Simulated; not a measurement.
**What do other settings change for twisted 1T-SnS2/1T-ZrS2 bilayer, 38.21° (42 atoms)?**

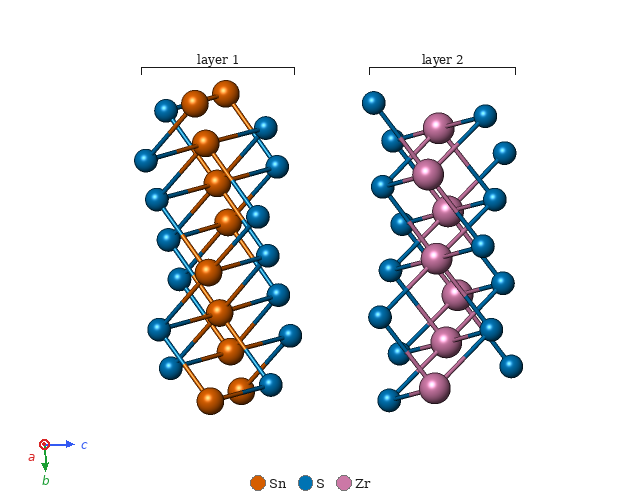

The cell (tin orange, sulfur blue, zirconium pink). Some periodic images of atoms are drawn too.

The cell holds 42 atoms: 7 Sn, 28 S and 7 Zr. Its edges and angles: a = 9.670 Å, b = 9.670 Å, c = 25.170 Å, α = 90.0°, β = 90.0°, γ = 120.0°. It derives from SnS2 and ZrS2. 1T-SnS2 (a = 3.65 Å) under 1T-ZrS2 (a = 3.66 Å), bilayer, commensurate cell of 7 unit cells a layer, twist 38.21 deg, both strained to the mean lattice constant; facing planes 3.29 Å apart; 16 Å of vacuum; layers as built, displaced by a Gaussian of 0.01 Å. Regions: layer 1, 21 atoms (7 Sn and 14 S); layer 2, 21 atoms (7 Zr and 14 S). Vacuum lies along c.

Geometry: as built.

Reference run: Kohn-Sham DFT, PBE+D4, PAW (set soft_2), plane waves, cutoff 420 eV, k-mesh 3×3×1, fixed occupations.

```
r.m.s. force component                           : 0.1092 eV/Å
gap (highest filled to lowest empty level) : 1.216 eV
SCF cycles                                       : 9
time                                             : 2.2 min on 4 threads of Arm Neoverse V2, shared host
```

Q: Estimate how much each variant changes the results, and its time and memory.
- support functions medium
- support functions low
- support functions high
- support functions medium, radius 4.18 Å
- support functions medium, radius 4.53 Å
- support functions medium, radius 4.83 Å
- support functions medium, radius 5.17 Å
- support functions medium, radius 5.82 Å
- support functions medium, radius 6.47 Å
- hamiltonian.hubbard.double_counting = "fll" and hamiltonian.hubbard.sites = [{"species": "Zr", "l": "d", "u_eff": 4.0}]

Differences are against the plane-wave reference (Kohn-Sham DFT, PBE+D4, PAW (set soft_2), plane waves), whose r.m.s. force component is 0.109 eV/Å. Energies are set beside the reference only for runs with its functional, potentials and electron count. Times are for 4 threads of Arm Neoverse V2, shared host. The reference's time includes the DOS and grids, which some other runs skip.

```
                                                                                                                    run  Δ force, r.m.s. (meV/Å)  share of r.m.s. force (%)  Δ energy (meV/atom)  Δ gap (eV)  cycles     time  host memory (GiB)
                                                                                                              reference                        -                          -                    -           -       9  2.2 min                6.2
                                                                                               support functions medium                    0.605                      0.553               -0.754      1.0e-4      16  2.8 min                3.5
                                                                                                  support functions low                    0.656                      0.601               -0.755      1.0e-4      15  2.5 min                3.4
                                                                                                 support functions high                    0.659                      0.604               -0.720      1.0e-4      20  6.4 min                5.5
                                                                                support functions medium, radius 4.18 Å                    0.612                      0.560               -0.751      1.0e-4      16  2.5 min                3.4
                                                                                support functions medium, radius 4.53 Å                    0.672                      0.615               -0.758      1.0e-4      16  2.6 min                3.7
                                                                                support functions medium, radius 4.83 Å                      0.7                      0.641               -0.758      1.0e-4      16  2.9 min                3.9
                                                                                support functions medium, radius 5.17 Å                    0.713                      0.653               -0.758      2.0e-4      16  3.4 min                4.3
                                                                                support functions medium, radius 5.82 Å                    0.751                      0.688               -0.759      2.0e-4      16  5.4 min                5.1
                                                                                support functions medium, radius 6.47 Å                    0.748                      0.684               -0.759      2.0e-4      16  7.7 min                5.9
hamiltonian.hubbard.double_counting = "fll" and hamiltonian.hubbard.sites = [{"species": "Zr", "l": "d", "u_eff": 4.0}]                     80.7                       73.8                    -       0.256      12  2.5 min                5.7
```

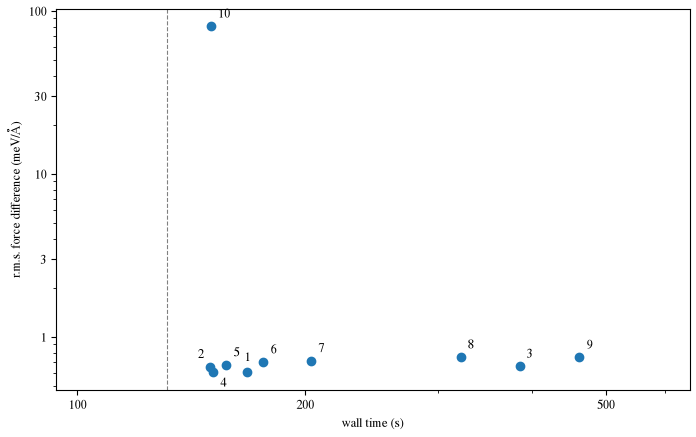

Force difference from the reference against wall time; the dashed line marks the reference's time. Points: 1 support functions medium; 2 support functions low; 3 support functions high; 4 support functions medium, radius 4.18 Å; 5 support functions medium, radius 4.53 Å; 6 support functions medium, radius 4.83 Å; 7 support functions medium, radius 5.17 Å; 8 support functions medium, radius 5.82 Å; 9 support functions medium, radius 6.47 Å; 10 hamiltonian.hubbard.double_counting = "fll" and hamiltonian.hubbard.sites = [{"species": "Zr", "l": "d", "u_eff": 4.0}].

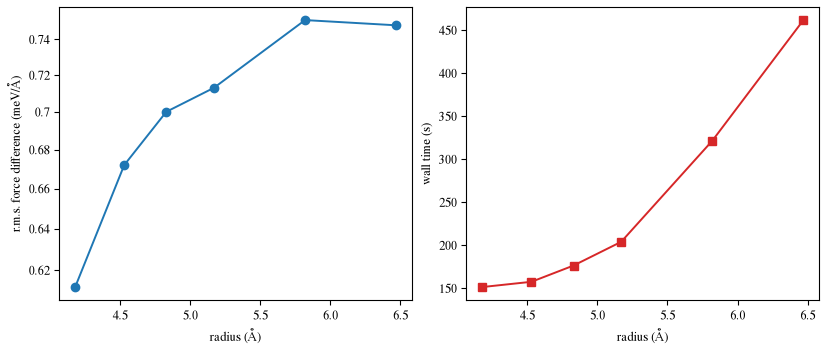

Force difference and time against the radius.

Among numerical settings the force difference runs from 0.60 meV/Å (support functions medium) to 0.75 meV/Å (support functions medium, radius 5.82 Å). Differences between support functions and plane waves include what basis error the plane-wave run still has. The force difference hardly changes among these support-function runs, which points to the basis of the plane-wave reference as its main source. As the radius goes from 4.18 to 6.47 Å, the force difference goes from 0.61 to 0.75 meV/Å, and the time from 2.5 min to 7.7 min. 

[Logs are printed without paths, hosts, clocks, repeated set-up lines and the standing remarks that a program may print on its own settings, such as how far it seeks lower states.]

[Hosts, paths, dates, database ids (printed as entryN), source tags and the programs' standing remarks are cut or masked in the printed files.]
